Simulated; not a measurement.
## CmSb: single-point calculation (part 2 of 2)

Continued. System: CmSb (slab, 6 atoms in the cell). Method: DFT PBE+U, scalar-relativistic, plane waves, PAW, Ueff = 4 eV on Cm f, spin-polarised; cutoff 420 eV, 6×6×1 k-mesh, Gaussian smearing of 0.05 eV, collinear spins. It belongs to a series of runs on one base structure; here: (1 1 1) slab cut from the bulk.

Geometry of the input (Å; fractional positions):
```
5.0257  0.0000  0.0000
-2.5128  4.3523  0.0000
0.0000  0.0000  24.2327
Cm 0.3333  0.6667  0.3095
Sb 0.6667  0.3333  0.3518
Cm 0.6667  0.3333  0.4788
Sb 0.0000  0.0000  0.5212
Cm 0.0000  0.0000  0.6482
Sb 0.3333  0.6667  0.6905
```

```
WARN: The output density's exchange-correlation potential varies sharply where the density is thin. Do not read a vacuum level from v_tot or v_xc, or from such a field of the output density. On a cell that repeats whose density bears no net charge and no dipole along the vacuum's axis use v_es (v_loc + v_h of the components); under efield.dipole_correction with no amplitude use v_es + v_field, which holds any external_charges[].barrier, or the levels of the report's work_function block, which leave it out; under a non-zero efield.amplitude the vacuum is tilted and has no level; on a cell that repeats and bears such a dipole with no correction it is tilted too, and efield.dipole_correction with no amplitude gives each side of its ramp a level where efield: is served; in a cell that repeats whose density bears a net charge (total_charge, or a fill off its count) it is curved and has none; of a slab under crystal.periodic whose density bears no net charge use v_es, which has a level on each side, short of where the two are joined; of another it falls or rises all the way out and has none; of a slab beside external_charges read slab_vacuum_level instead, which it has where they leave it neutral. The grid or the basis barely resolves most such structure, and the values can differ between equally converged runs; as a rule a tighter scf.convergence.dr2_threshold does not remove it. Where the density itself ripples (under the LDA too) a higher basis.ecutwfc lessens it. The files hold the spikes' plane waves up to the density's cutoff. Files: v_tot_of_output_density and the like, and their columns of v_z.tsv (output.write_potential); v_xc_of_output_density and the like, and their columns of v_comp_z.tsv (output.write_potential_components). Measured: with its Gaussian average of σ = 0.25 Å subtracted twice, the exchange-correlation potential is over 0.1 eV at 5111 of the grid points where the equally averaged density (valence and model cores) is under 1e-3 e/Å³, and 4.29 eV at the most among them, at an averaged density of 1.2e-7 e/Å³. The input density's (outcome.potential() and, of a run that writes arrays, v_tot and v_xc) is over 0.1 eV, so measured, at 5218 points of its own thin density, 2.10 eV at the most. See output.write_potential in the manual, Limitations
this state was not tested for a lower state beside it, because the mixer in use, unlike msr1, does not test its closes by its own steps (another_mixer; see scf.mixing.algorithm and scf.lower_state_search)
SCF converged after 26 iterations
Magnetization: 21.0000 μB (60.0000 up, 39.0000 down)
Absolute magnetization: 22.8615 μB (∫|ρ↑−ρ↓|, with the PAW one-centre terms)
Spin contamination: 0.6718 ħ² per cell (⟨S²⟩ above its minimum at these occupations)
Per-site moments (μB) at R_I (Å): [(7.070312789107496, 1.269499507524236), (-0.09269530219245585, 1.2694995073395514), (6.9107416066557015, 1.2694995073395514), (-0.10484941913355753, 1.269499507339553), (6.892962091522679, 1.269499507339553), (-0.3289367365062445, 1.2694995075242352)]
Free energy (F): -68036.294508 eV
Harris-Foulkes:  -68036.294508 eV  (|F-HF|=1.25e-8)
Internal energy: -68036.284633 eV  (E = F + TS)
E sigma→0 (E₀):  -68036.289570 eV
Entropy (-TS):   -0.009875 eV (-1.646 meV/atom)
Fermi energy:    1.727453 eV
Dipole field:    D = -0.096435 V/Å  (p = -0.282483 e·Å, saw-weighted, corrected)
Work function:   Φ+ = 5.2303 eV   Φ− = 2.8933 eV
Levels:          The Fermi level and band energies are counted from a zero that moves with the ramp; work functions are not
--- Per-component energies (eV) ---
  E_band       = -1550.881481
  E_kinetic    = 1679.408714
  E_local      = -56011.997861  (includes V_loc(G=0)·N_el)
  E_nonlocal   = 3437.406126
  E_hartree    = 26583.680353
  E_xc         = -935.863273
  E_vxc        = -855.165180  (∫ρ·V_xc dr)
  E_hubbard    = 0.371934  (on-site DFT+U / exact-exchange correction)
  E_vhub       = -41.550984  (the Hubbard potential's part of the band-sum identity)
  E_paw        = -55449.070476  (= ΣΔE_a)
  E_vpaw       = -2925.926452  (= ΣTr[D̂ρ^β])
  E_aug_tail   = -0.000002  (compensation charges beyond the density's cutoff)
  E_efield     = 0.013621  (sawtooth field / dipole correction)
  E_vefield    = -0.417937  (∫n·V_field dr)
  E_ewald      = 12659.766231
  E_smearing   = -0.009875  (= −TS)
  E_closure    = -0.000000  (closes the sum)
  Σ components = -68036.294508   (vs F -68036.294508, Δ=0.00e0)
--- Forces (eV/Å), atoms counted from 1 ---
  atom   1  Cm    -0.00000000     0.00000000     0.35829193
  atom   2  Sb     0.00000000    -0.00000000    -0.58907124
  atom   3  Cm    -0.00000000     0.00000000     0.38994316
  atom   4  Sb     0.00000000    -0.00000000    -0.32310681
  atom   5  Cm    -0.00000000     0.00000000     0.34646830
  atom   6  Sb     0.00000000    -0.00000000    -0.18249301
  max |Σ_I F_I| component: 3.23e-5 eV/Å
--- Band table (eV; the first three rows and the last of 14) ---
  k-point 0 ↑: bands = ["-51.8709", "-51.1366", "-50.4202", "-26.5279", "-26.5271", "-26.5271", "-26.5049", "-26.5049", "-25.8602", "-25.8602", "-25.8567", "-25.8370", "-25.8370", "-25.5137", "-25.4895", "-25.4895", "-25.4097", "-25.4097", "-21.7979", "-21.6403", "-21.6403", "-21.0197", "-20.9253", "-20.9253", "-20.2998", "-20.2178", "-20.2178", "-7.5534", "-6.8606", "-6.0468", "-5.0419", "-5.0294", "-5.0294", "-5.0182", "-5.0182", "-4.9325", "-4.8956", "-4.2898", "-4.2851", "-4.2851", "-4.2800", "-4.2800", "-4.2252", "-4.1828", "-3.5749", "-3.5747", "-3.5747", "-3.5619", "-3.5619", "-3.5203", "-3.4625", "-1.2172", "-0.3745", "-0.3139", "-0.3139", "0.3479", "0.3479", "1.0373", "1.0972", "1.0972", "1.1996", "2.7298", "2.7298", "3.3463", "3.3463", "3.5087", "3.6415", "4.0565", "4.0565", "4.3667", "4.6743", "5.1665", "5.4812", "5.4812"]
  k-point 1 ↑: bands = ["-51.8709", "-51.1366", "-50.4201", "-26.5281", "-26.5267", "-26.5255", "-26.5050", "-26.5049", "-25.8597", "-25.8590", "-25.8564", "-25.8371", "-25.8370", "-25.5136", "-25.4896", "-25.4891", "-25.4091", "-25.4089", "-21.7969", "-21.6508", "-21.6429", "-21.0188", "-20.9358", "-20.9279", "-20.2989", "-20.2282", "-20.2204", "-7.4386", "-6.7525", "-5.9367", "-5.0453", "-5.0324", "-5.0305", "-5.0138", "-5.0137", "-4.9413", "-4.8979", "-4.2916", "-4.2862", "-4.2823", "-4.2794", "-4.2782", "-4.2336", "-4.1843", "-3.5788", "-3.5709", "-3.5689", "-3.5647", "-3.5626", "-3.5286", "-3.4638", "-1.1893", "-0.7937", "-0.2094", "-0.2019", "0.0787", "0.4600", "0.8333", "1.2287", "1.3669", "1.4025", "2.5235", "2.6557", "3.0493", "3.3577", "3.3622", "4.0353", "4.0767", "4.1837", "4.4569", "4.8777", "5.0906", "5.2874", "5.6012"]
  k-point 2 ↑: bands = ["-51.8708", "-51.1365", "-50.4200", "-26.5279", "-26.5259", "-26.5228", "-26.5052", "-26.5047", "-25.8587", "-25.8571", "-25.8554", "-25.8374", "-25.8370", "-25.5136", "-25.4898", "-25.4882", "-25.4079", "-25.4073", "-21.7948", "-21.6719", "-21.6481", "-21.0166", "-20.9569", "-20.9331", "-20.2969", "-20.2491", "-20.2255", "-7.1935", "-6.5251", "-5.7046", "-5.0528", "-5.0408", "-5.0332", "-5.0047", "-4.9979", "-4.9578", "-4.9151", "-4.2996", "-4.2894", "-4.2852", "-4.2718", "-4.2651", "-4.2481", "-4.1983", "-3.5833", "-3.5738", "-3.5704", "-3.5597", "-3.5533", "-3.5422", "-3.4787", "-1.4298", "-0.9746", "-0.3183", "0.0012", "0.0117", "0.6784", "0.6829", "1.4986", "1.5937", "1.7665", "2.2165", "2.5752", "2.7623", "3.2380", "3.4412", "3.4977", "3.9940", "4.1782", "4.3797", "4.6752", "4.7028", "5.1413", "5.4016"]
  k-point 6 ↓: bands = ["-47.9558", "-47.2817", "-46.5750", "-26.5445", "-26.5417", "-26.5387", "-26.5233", "-26.5231", "-25.8772", "-25.8752", "-25.8743", "-25.8589", "-25.8588", "-25.6035", "-25.5645", "-25.5627", "-25.4403", "-25.4393", "-18.8292", "-18.8289", "-18.8003", "-18.2509", "-18.1982", "-18.1693", "-17.5342", "-17.5103", "-17.4799", "-6.9330", "-6.2999", "-5.7828", "-0.9353", "-0.7212", "-0.3920", "0.0553", "0.2084", "0.3067", "1.0674", "1.0736", "1.5060", "2.5988", "2.7877", "2.9591", "2.9620", "3.0000", "3.0015", "3.0465", "3.0620", "3.2218", "3.3185", "3.5597", "3.5935", "3.6284", "3.6851", "3.6938", "3.7350", "3.8673", "3.8713", "3.8989", "4.1837", "4.2831", "4.2970", "4.3538", "4.3768", "4.3778", "4.4063", "4.4277", "4.4720", "4.6193", "4.9942", "5.4396", "5.5664", "5.6341", "6.2200", "6.3147"]
Occupation matrices written to [file]
--- Löwdin populations: 6 sites ---
  site symbol       q [e]    m [muB]
     0     Cm     17.6052     7.7338
     1     Sb     15.4124    -0.2029
     2     Cm     17.5220     7.1926
     3     Sb     15.4167    -0.2156
     4     Cm     17.5857     7.1354
     5     Sb     15.2763    -0.6972
  spilling = 0.001835 (of n_electrons = 99.000000)
--- Occupation matrices: 3 shells (run DFT+U table (all-electron-ortho-atomic); ε = 2.01e-3) ---
  Cm0 f_5F: site group C3v (3m)
  Cm0 f_5F up     Tr n = 6.9948  λ = 0.998 0.999 0.999 0.999 1.000 1.000 1.000  [7× z3 0.14 E(0.57)]
  Cm0 f_5F dn     Tr n = 0.0456  λ = 0.002 0.005 0.005 0.008 0.008 0.008 0.010  [z3 0.77 A1(1.00) | 2× xz2 0.50 E(1.00) | 4× x(x2-3y2) 0.25 E(0.50)]
  Cm2 f_5F: site group C3v (3m)
  Cm2 f_5F up     Tr n = 6.9934  λ = 0.997 0.999 0.999 0.999 0.999 0.999 0.999  [7× z3 0.14 (T1 0.43) E(0.57)]
  Cm2 f_5F dn     Tr n = 0.0592  λ = 0.007 0.008 0.008 0.008 0.009 0.009 0.010  [7× z3 0.14 (T1 0.43) E(0.57)]
  Cm4 f_5F: site group C3v (3m)
  Cm4 f_5F up     Tr n = 6.9917  λ = 0.997 0.999 0.999 0.999 0.999 0.999 0.999  [7× z3 0.14 (T1 0.43) E(0.57)]
  Cm4 f_5F dn     Tr n = 0.0626  λ = 0.008 0.008 0.008 0.008 0.010 0.010 0.011  [7× z3 0.14 (T1 0.43) E(0.57)]
  Tr n, λ and their labels are of the run-group-symmetrised matrices; stabiliser: 6 of 12 elements of G0×{1,Θ} (closed), max defect 4.9e-15 at τ = 4.3e-4
```

File populations.tsv:
```
# site	symbol	l	j	q_up	q_dn
# orbitals = lowdin
# n_electrons = 99.000000
# spilling = 0.001835
# projection_atom_Cm: [Xe 4f14 5d10] 5f7 6s2 6p6 6d1 7s2
# projection_atom_Sb: [Kr] 4d10 5s2 5p3
0	Cm	0_6S	-	0.991508	0.993199
0	Cm	0_7S	-	0.506655	0.295074
0	Cm	1_6P	-	2.988935	2.987001
0	Cm	2_6D	-	1.186980	0.612906
0	Cm	3_5F	-	6.995441	0.047495
1	Sb	0_5S	-	0.781475	0.786231
1	Sb	1_5P	-	1.827174	2.025988
1	Sb	2_4D	-	4.996135	4.995435
2	Cm	0_6S	-	0.988266	0.990751
2	Cm	0_7S	-	0.349656	0.300571
2	Cm	1_6P	-	2.987494	2.985902
2	Cm	2_6D	-	1.037697	0.825797
2	Cm	3_5F	-	6.994215	0.061684
3	Sb	0_5S	-	0.771355	0.784110
3	Sb	1_5P	-	1.833360	2.036644
3	Sb	2_4D	-	4.995834	4.995419
4	Cm	0_6S	-	0.988655	0.991229
4	Cm	0_7S	-	0.357852	0.305298
4	Cm	1_6P	-	2.985084	2.986947
4	Cm	2_6D	-	1.036306	0.876447
4	Cm	3_5F	-	6.992633	0.065205
5	Sb	0_5S	-	0.820399	0.836403
5	Sb	1_5P	-	1.472064	2.153668
5	Sb	2_4D	-	4.997089	4.996673
```

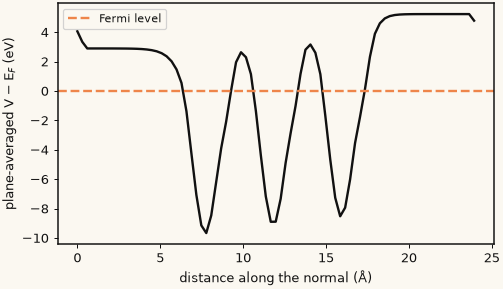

Plane average of the electrostatic potential energy of an electron across the cell, from the Fermi level. The vacuum level lies 5.23 eV above the Fermi level on the upper side and 2.89 eV on the lower.

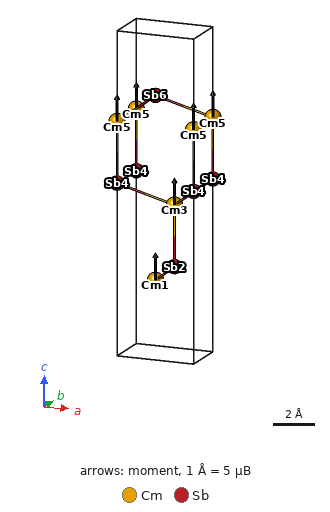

Magnetic moments of the sites as black arrows (ball-and-stick view of the cell of the calculation, with the vacuum cut short, seen slightly off an axis; atoms are numbered from 1 in the order of the input); small moments hardly show. The run is collinear, so the axis drawn is arbitrary. Site moments: Cm1 (7.07 μB); Cm3 (6.91 μB); Cm5 (6.89 μB); Sb6 (−0.33 μB); Sb4 (−0.10 μB); Sb2 (−0.09 μB). They are counted near the atoms and needn't add up to the moment of the cell.

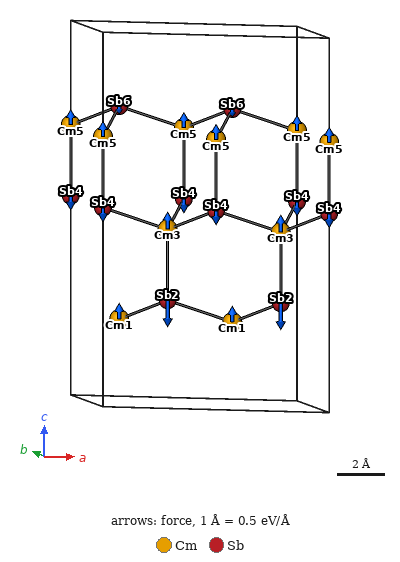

Forces on the atoms as blue arrows (ball-and-stick view of the 2 × 1 repeat of the cell, with the vacuum cut short, seen slightly off an axis; atoms are numbered from 1 in the order of the input). The largest act on Sb2 (0.59 eV/Å); Cm3 (0.39 eV/Å); Cm1 (0.36 eV/Å); Cm5 (0.35 eV/Å), among others. The geometry is not a stationary point of this energy.

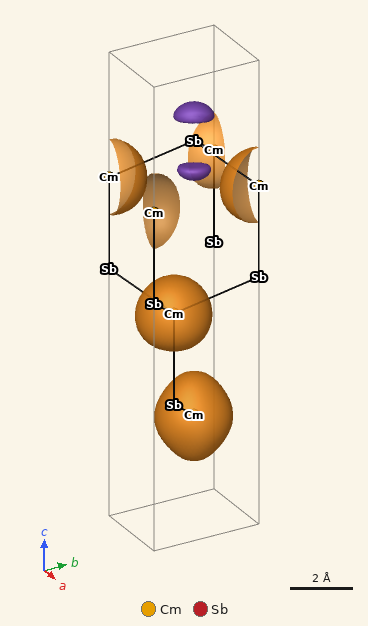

Isosurfaces of the spin density (up minus down) at +0.06 (orange) and −0.06 e/Å³ (purple), seen slightly off an axis. Sticks mark near contacts. The cell of the calculation (6 atoms) carries 21.0 μB net. The plotted fields are those of the smooth pseudo-waves, so they aren't physical inside the PAW spheres.

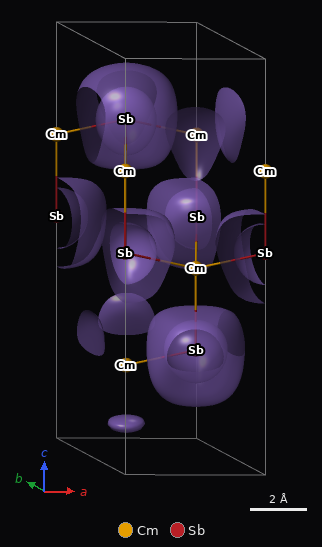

Isosurface of the electron localisation function at 0.5 (purple), seen at an oblique angle. Only the valence region is drawn (cores and ρ < 0.01 e/Å³ removed). Sticks mark near contacts. Counts are for one cell; the picture repeats the cell along the surface. Profiles from the grid: Cm–Sb (3.08 Å): the ELF is about 0.45 at the midpoint (no shared electron pair).

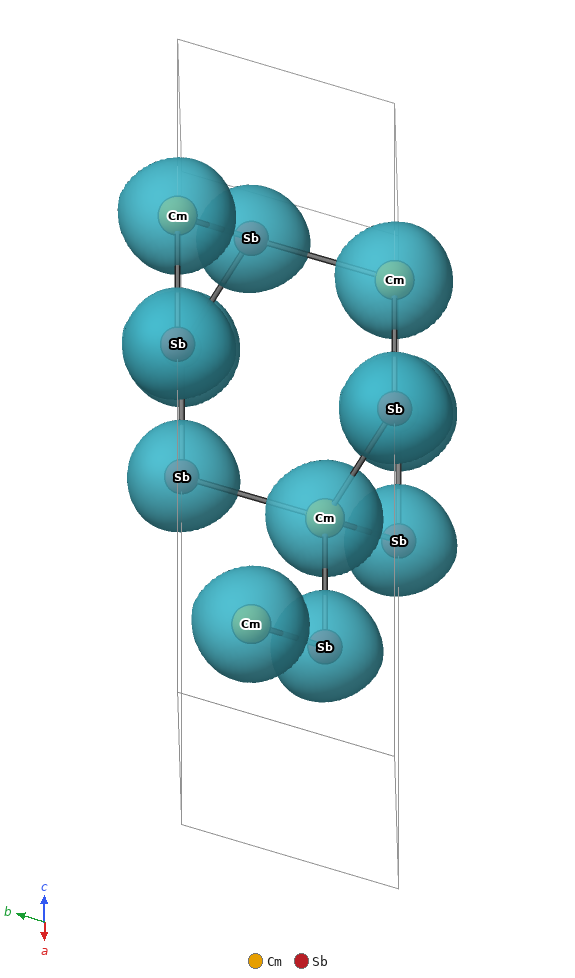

Isosurface of the valence charge density (pseudo) at 0.4 e/Å³ (cyan), seen at an oblique angle. Sticks mark near contacts. At this value the density breaks into separate islands; it holds about 80 % of the electrons treated as valence (semicore included). It is pinched off along the Cm–Sb (3.08 Å) contacts. On the grid the lowest density along these lines, outside the cores, is 0.28 e/Å³ (Cm–Sb, 3.08 Å).

Summary:

| quantity | value |
| --- | --- |
| outcome | converged |
| electrons treated | 99 |
| free energy | −68036.2945 eV |
| work function, top face | 5.23 eV |
| work function, bottom face | 2.89 eV |
| Fermi energy | 1.727 eV |
| gap on the k-point mesh | none (metallic) |
| net moment of the cell | 21.00 μB |
| integrated absolute moment | 22.86 μB |
| work function (upper face) | 5.23 eV |
| largest force (length of the vector) | 0.589 eV/Å |
| hardware | 4 threads of Intel Xeon (Granite Rapids), 192 GiB of memory available, shared host |
| wall time | 21 s (CPU time 76 s) |
| peak memory | 1.4 GiB |

The electronic state found may not be the lowest one. Notes on the run: no lower state was ruled out; the exchange-correlation potential is rough where the density is thin. DFT+U on an f shell has many self-consistent states, and spin–orbit coupling is left out here.
